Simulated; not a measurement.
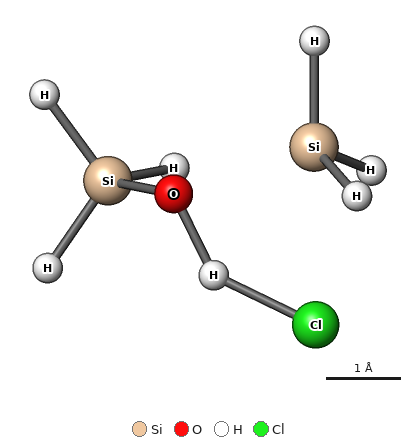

The starting structure (ball-and-stick view, seen at a tilt).

**Run report: Si$_{2}$H$_{7}$ClO, geometry relaxation (part 1 of 2)**

- system: Si$_{2}$H$_{7}$ClO
- method: RKS PBE0/6-31G*

The input holds or restrains some coordinates. It belongs to a series of runs on one base structure; here: pulled along the bonds that form and break, towards end B.

## Input
```yaml
crystal:
  periodic: [false, false, false]
  atoms:
    - { symbol: Si, position_ang: [0.0, 0.0, 0.0] }
    - { symbol: O, position_ang: [0.0, 0.0, 2.03] }
    - { symbol: Si, position_ang: [-1.3147, -0.4067, 2.9936] }
    - { symbol: H, position_ang: [-2.239, -1.2403, 2.2304] }
    - { symbol: H, position_ang: [-0.8506, -1.1432, 4.1657] }
    - { symbol: H, position_ang: [-1.9987, 0.8095, 3.4233] }
    - { symbol: H, position_ang: [1.3768, 0.0, -0.4862] }
    - { symbol: H, position_ang: [-0.6877, 1.1914, -0.4862] }
    - { symbol: H, position_ang: [-0.6877, -1.1914, -0.4862] }
    - { symbol: Cl, position_ang: [1.2683, -1.9259, 0.7662] }
    - { symbol: H, position_ang: [0.6739, -1.0233, 1.8701] }
basis:
  gaussian: { orbitals: "6-31G*" }
hamiltonian:
  xc: pbe0
relax:
  f_tol: 0.15
  max_steps: 25
  restrain:
    - { distance: [0, 9], at: 2.13, k: 30.0 }
    - { distance: [10, 1], at: 1.01, k: 30.0 }
    - { distance: [0, 1], at: 2.88, k: 30.0 }
    - { distance: [10, 9], at: 2.57, k: 30.0 }
```

Machine: 2 threads of Intel Xeon (Granite Rapids), 32 GiB of memory available, shared host.

Command:
```bash
dft run input.yaml --threads 2 --pin off --max-ram 3072MiB --backend cpu --events-out ev --progress --plain --runs-dir out
```

## Output
```
The last accepted step is kept in [file] (removed where the run ends without a failure and the disk answers)
Engine: dft, x86_64-unknown-linux-gnu
Functional definition: PBE0
  parameter a = 0.25
  parameter kappa = 0.804
  parameter beta = 0.06672455060314922
  exchange = (1 - a)*pbe_x(kappa = kappa, mu = beta*pi^2/3) + a*exact_x
  correlation = pbe_c(beta = beta)
908 factors; integrals over basis functions are off by at most 6.5e-4 eV
mean field evaluation 1: about -30421.0066 eV, gradient 3.9e1 eV
mean field evaluation 2: about -30415.7388 eV, gradient 6.6e1 eV
mean field evaluation 4: about -30423.6950 eV, gradient 1.9e0 eV
mean field evaluation 8: about -30423.7305 eV, gradient 6.0e-2 eV
mean field -30423.73045969 eV, -1118.0514724486 hartree, gradient 2.0e-5 eV, S^2 0.000000; 0 other end points of the search recorded, 0 dependent functions left out
the calculation of the forces begins
reference -30423.73049033 eV, -1118.0514735745 hartree; 30, 30 occupied and 56, 56 virtual orbitals, 908 factors
relax step   1: F+E_penalty+E_count = -30423.73045969 eV  Δ(F+E_penalty+E_count) = +0.000e0 eV  max|allowed force component| = 2.324e0 eV/Å  E_restraint = 28.71469838 eV  max|allowed force component, restraints' pulls added| = 2.425e1 eV/Å  Δτ_max = 0.0000 Å  (25 SCF iters, accepted)
  distance Si 0 - Cl 9 = 2.4300 Å
  distance H 10 - O 1 = 1.2357 Å
  distance Si 0 - O 1 = 2.0300 Å
  distance H 10 - Cl 9 = 1.5449 Å
these checks for a lower state are left out or cut short: starts, cluster_reference, orbital_swaps, neighbouring_geometries, increment
908 factors; integrals over basis functions are off by at most 6.1e-4 eV
mean field evaluation 16: about -30422.5526 eV, gradient 1.3e1 eV
mean field -30423.47817405 eV, -1118.0422011222 hartree, gradient 2.2e-5 eV, S^2 0.000000; 0 other end points of the search recorded, 0 dependent functions left out
[... from here on the field's lines of each further geometry are left out, up to the last ...]
relax step   2: F+E_penalty+E_count = -30423.47817405 eV  Δ(F+E_penalty+E_count) = +2.523e-1 eV  max|allowed force component| = 2.892e0 eV/Å  E_restraint = 13.13302757 eV  max|allowed force component, restraints' pulls added| = 1.594e1 eV/Å  Δτ_max = 0.1949 Å  (28 SCF iters, accepted)
relax step   3: F+E_penalty+E_count = -30423.22340103 eV  Δ(F+E_penalty+E_count) = +2.548e-1 eV  max|allowed force component| = 2.195e0 eV/Å  E_restraint = 4.15508938 eV  max|allowed force component, restraints' pulls added| = 8.552e0 eV/Å  Δτ_max = 0.1947 Å  (29 SCF iters, accepted)
relax step   4: F+E_penalty+E_count = -30423.41923291 eV  Δ(F+E_penalty+E_count) = -1.958e-1 eV  max|allowed force component| = 1.501e0 eV/Å  E_restraint = 0.32588744 eV  max|allowed force component, restraints' pulls added| = 1.598e0 eV/Å  Δτ_max = 0.1946 Å  (28 SCF iters, accepted)
relax step   5: F+E_penalty+E_count = -30424.12293238 eV  Δ(F+E_penalty+E_count) = -7.037e-1 eV  max|allowed force component| = 1.174e0 eV/Å  E_restraint = 0.03939795 eV  max|allowed force component, restraints' pulls added| = 1.018e0 eV/Å  Δτ_max = 0.1949 Å  (26 SCF iters, accepted)
relax step   6: F+E_penalty+E_count = -30424.76510746 eV  Δ(F+E_penalty+E_count) = -6.422e-1 eV  max|allowed force component| = 8.830e-1 eV/Å  E_restraint = 0.01302523 eV  max|allowed force component, restraints' pulls added| = 6.642e-1 eV/Å  Δτ_max = 0.1950 Å  (28 SCF iters, accepted)
relax step   7: F+E_penalty+E_count = -30425.23599198 eV  Δ(F+E_penalty+E_count) = -4.709e-1 eV  max|allowed force component| = 7.612e-1 eV/Å  E_restraint = 0.01068468 eV  max|allowed force component, restraints' pulls added| = 4.699e-1 eV/Å  Δτ_max = 0.1999 Å  (27 SCF iters, accepted)
relax step   8: F+E_penalty+E_count = -30425.48207346 eV  Δ(F+E_penalty+E_count) = -2.461e-1 eV  max|allowed force component| = 8.560e-1 eV/Å  E_restraint = 0.01136979 eV  max|allowed force component, restraints' pulls added| = 4.428e-1 eV/Å  Δτ_max = 0.1949 Å  (27 SCF iters, accepted)
relax step   9: F+E_penalty+E_count = -30425.51818782 eV  Δ(F+E_penalty+E_count) = -3.611e-2 eV  max|allowed force component| = 9.785e-1 eV/Å  E_restraint = 0.02074880 eV  max|allowed force component, restraints' pulls added| = 2.320e-1 eV/Å  Δτ_max = 0.2000 Å  (28 SCF iters, accepted)
relax step  10: F+E_penalty+E_count = -30425.54160264 eV  Δ(F+E_penalty+E_count) = -2.341e-2 eV  max|allowed force component| = 9.994e-1 eV/Å  E_restraint = 0.02465724 eV  max|allowed force component, restraints' pulls added| = 1.112e-1 eV/Å  Δτ_max = 0.1140 Å  (27 SCF iters, accepted)
relax step  11: F+E_penalty+E_count = -30425.58542025 eV  Δ(F+E_penalty+E_count) = -4.382e-2 eV  max|allowed force component| = 1.107e0 eV/Å  E_restraint = 0.03472175 eV  max|allowed force component, restraints' pulls added| = 4.125e-1 eV/Å  Δτ_max = 0.1992 Å  (26 SCF iters, accepted)
relax step  12: F+E_penalty+E_count = -30425.64608549 eV  Δ(F+E_penalty+E_count) = -6.067e-2 eV  max|allowed force component| = 1.115e0 eV/Å  E_restraint = 0.03492261 eV  max|allowed force component, restraints' pulls added| = 6.955e-1 eV/Å  Δτ_max = 0.1990 Å  (26 SCF iters, accepted)
relax step  13: F+E_penalty+E_count = -30425.73181607 eV  Δ(F+E_penalty+E_count) = -8.573e-2 eV  max|allowed force component| = 8.774e-1 eV/Å  E_restraint = 0.02068110 eV  max|allowed force component, restraints' pulls added| = 4.617e-1 eV/Å  Δτ_max = 0.2000 Å  (26 SCF iters, accepted)
relax step  14: F+E_penalty+E_count = -30425.80392199 eV  Δ(F+E_penalty+E_count) = -7.211e-2 eV  max|allowed force component| = 7.582e-1 eV/Å  E_restraint = 0.01506140 eV  max|allowed force component, restraints' pulls added| = 2.402e-1 eV/Å  Δτ_max = 0.2000 Å  (26 SCF iters, accepted)
relax step  15: F+E_penalty+E_count = -30425.84516197 eV  Δ(F+E_penalty+E_count) = -4.124e-2 eV  max|allowed force component| = 7.130e-1 eV/Å  E_restraint = 0.01325960 eV  max|allowed force component, restraints' pulls added| = 1.215e-1 eV/Å  Δτ_max = 0.2000 Å  (26 SCF iters, accepted)
relax step  16: F+E_penalty+E_count = -30425.84798407 eV  Δ(F+E_penalty+E_count) = -2.822e-3 eV  max|allowed force component| = 7.722e-1 eV/Å  E_restraint = 0.01190011 eV  max|allowed force component, restraints' pulls added| = 3.382e-1 eV/Å  Δτ_max = 0.1950 Å  (26 SCF iters, accepted)
relax step  17: F+E_penalty+E_count = -30425.86464955 eV  Δ(F+E_penalty+E_count) = -1.667e-2 eV  max|allowed force component| = 6.032e-1 eV/Å  E_restraint = 0.01648582 eV  max|allowed force component, restraints' pulls added| = 2.526e-1 eV/Å  Δτ_max = 0.1421 Å  (26 SCF iters, accepted)
the calculation of the forces begins
reference -30425.86872689 eV, -1118.1300523187 hartree; 30, 30 occupied and 56, 56 virtual orbitals, 908 factors
relax step  18: F+E_penalty+E_count = -30425.86869467 eV  Δ(F+E_penalty+E_count) = -4.045e-3 eV  max|allowed force component| = 5.729e-1 eV/Å  E_restraint = 0.01467995 eV  max|allowed force component, restraints' pulls added| = 6.315e-2 eV/Å  Δτ_max = 0.0806 Å  (26 SCF iters, accepted)
```

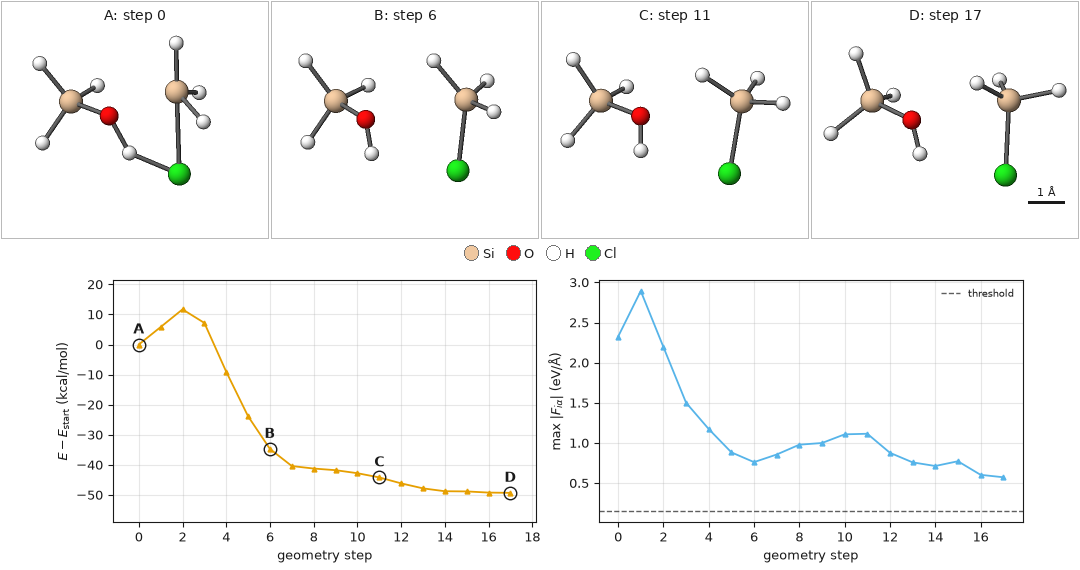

Frames of the restrained relaxation (ball-and-stick view, seen at a tilt) above the curves, on which the letters mark them (the first geometry is step 0 here and step 1 in the log).

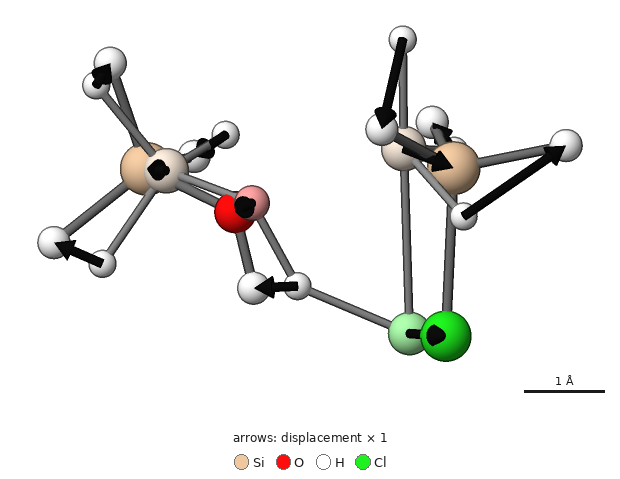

Start (faint) and end (solid) with the displacements as black arrows, at true length (ball-and-stick view, seen at a tilt). The two geometries are laid on each other by the best rigid fit. H7 moves most after the best rigid fit: 1.61 Å. By element the largest moves are H 1.61 Å, Cl 0.90 Å, Si 0.70 Å, O 0.45 Å. Among the contacts that change: Cl10–H11 1.545 → 2.570 Å, Si1–Cl10 2.430 → 2.115 Å, O2–H11 1.236 → 0.983 Å, Si1–H7 1.460 → 1.487 Å. Bonds break: Cl10–H11 (1.54 → 2.57 Å). Among the angles that change: H8–Si1–Cl10 176.6° → 109.8°, H7–Si1–Cl10 67.2° → 104.3°, H9–Si1–Cl10 72.8° → 109.3°. The energy falls by 49.3 kcal/mol in 17 geometry steps. The largest force component goes from 2.3 to 0.57 eV/Å. (Atoms are counted from 1 in the order of the input.)

```
  distance Si 0 - Cl 9 = 2.1149 Å
  distance H 10 - O 1 = 0.9830 Å
  distance Si 0 - O 1 = 2.8848 Å
  distance H 10 - Cl 9 = 2.5696 Å
908 factors; integrals over basis functions are off by at most 7.5e-4 eV
mean field -30425.86869467 eV, -1118.1300511346 hartree, gradient 2.6e-5 eV, S^2 0.000000; 1 other end points of the search recorded, 0 dependent functions left out
the calculation of the forces begins
reference -30425.86872689 eV, -1118.1300523187 hartree; 30, 30 occupied and 56, 56 virtual orbitals, 908 factors
Total energy: -30425.86872689 eV, -1118.1300523187 hartree
Atom 0 at     0.481943    -0.189388    -0.497249 Å, force     0.327337    -0.284921     0.031754 eV/Å
Atom 1 at    -0.214496    -0.323465     2.299004 Å, force     0.555620    -0.572895     0.237264 eV/Å
Atom 2 at    -1.599502    -0.503594     3.211489 Å, force    -0.063152     0.004535    -0.010322 eV/Å
Atom 3 at    -2.501126    -1.557925     2.664351 Å, force     0.000989    -0.014935     0.009878 eV/Å
Atom 4 at    -1.284599    -0.856481     4.626081 Å, force     0.022170     0.005803    -0.006794 eV/Å
Atom 5 at    -2.297117     0.805072     3.163574 Å, force     0.001661     0.004429    -0.001971 eV/Å
Atom 6 at     0.849941    -0.112491    -1.935705 Å, force    -0.002200    -0.000177    -0.001341 eV/Å
Atom 7 at     0.666661     1.134556     0.131094 Å, force     0.000169    -0.001285     0.008108 eV/Å
Atom 8 at    -0.887793    -0.734259    -0.375466 Å, force     0.004117     0.005090    -0.005444 eV/Å
Atom 9 at     1.859720    -1.568965     0.322156 Å, force    -0.305889     0.294387    -0.168237 eV/Å
Atom 10 at     0.466967    -1.022961     2.411370 Å, force    -0.540821     0.559969    -0.092894 eV/Å
Dipole moment:    -0.246462     0.049256     0.083025 e Å
```

## Trajectory as extended XYZ (Å, eV, eV/Å), 18 frames, from step=1 to step=18
```
11
Properties=species:S:1:pos:R:3:forces:R:3 step=1 energy=-30423.73046
Si    0.0000    0.0000    0.0000    0.5023  -0.5425   0.8072
O     0.0000    0.0000    2.0300    0.4637  -0.3000  -2.3235
Si   -1.3147   -0.4067    2.9936   -0.4386   0.2140   0.1109
H    -2.2390   -1.2403    2.2304   -0.3444  -0.3197  -0.2920
H    -0.8506   -1.1432    4.1657    0.3176  -0.2215   0.3156
H    -1.9987    0.8095    3.4233   -0.1910   0.4431   0.1055
H     1.3768    0.0000   -0.4862    0.0657   1.2608  -0.4052
H    -0.6877    1.1914   -0.4862   -0.5404   0.7909   0.5803
H    -0.6877   -1.1914   -0.4862   -0.9454   0.2394  -0.2462
Cl    1.2683   -1.9259    0.7662    1.1701  -2.2418   1.4401
H     0.6739   -1.0233    1.8701   -0.0593   0.6772  -0.0927
11
Properties=species:S:1:pos:R:3:forces:R:3 step=2 energy=-30423.47817
Si    0.0475   -0.0679   -0.1236    0.0038   0.1804   1.0599
O     0.0192    0.0114    2.1684    2.0485  -1.6375  -2.8923
Si   -1.3382   -0.4101    3.0142   -0.8414  -0.1443   0.7986
H    -2.2432   -1.2446    2.2255   -0.2900  -0.2627  -0.3183
H    -0.8490   -1.1474    4.1726    0.0517  -0.3097   0.4705
H    -2.0037    0.8168    3.4266   -0.2786   0.4743   0.1028
H     1.3993    0.0160   -0.5039    1.1391   1.3119  -1.0063
H    -0.6884    1.1909   -0.4772   -0.1305   0.1017   0.8008
H    -0.7082   -1.2049   -0.5001   -1.4061  -0.4507  -0.7017
Cl    1.3011   -1.9822    0.6075    0.3909  -1.0808   1.4019
H     0.6041   -0.9079    2.0107   -0.6875   1.8174   0.2840
11
Properties=species:S:1:pos:R:3:forces:R:3 step=3 energy=-30423.22340
Si    0.0945   -0.1424   -0.2470   -0.4974   0.9266   1.2178
O     0.0438    0.0140    2.2916    0.5774   0.8420  -2.1949
Si   -1.3561   -0.4154    3.0334   -0.8766  -0.1066   1.0036
H    -2.2466   -1.2477    2.2203   -0.2287  -0.2162  -0.3284
H    -0.8518   -1.1535    4.1819   -0.1919  -0.4399   0.6353
H    -2.0086    0.8235    3.4276   -0.3467   0.4336   0.1174
H     1.4293    0.0356   -0.5262    1.9510   1.4815  -1.4322
H    -0.6843    1.1825   -0.4619    0.2977  -0.6165   0.8221
H    -0.7349   -1.2216   -0.5168   -1.8704  -0.9842  -1.0775
Cl    1.3101   -2.0076    0.4579    0.1297  -0.6970   1.2487
H     0.5452   -0.7973    2.1598    1.0559  -0.6233  -0.0119
```

The PBE0/6-31G* relaxation behind this (11 atoms in its input) needed 28 s (wall time) on 2 threads of Intel Xeon 6975P-C (Granite Rapids). The machine was shared with other jobs. The program was a development build.
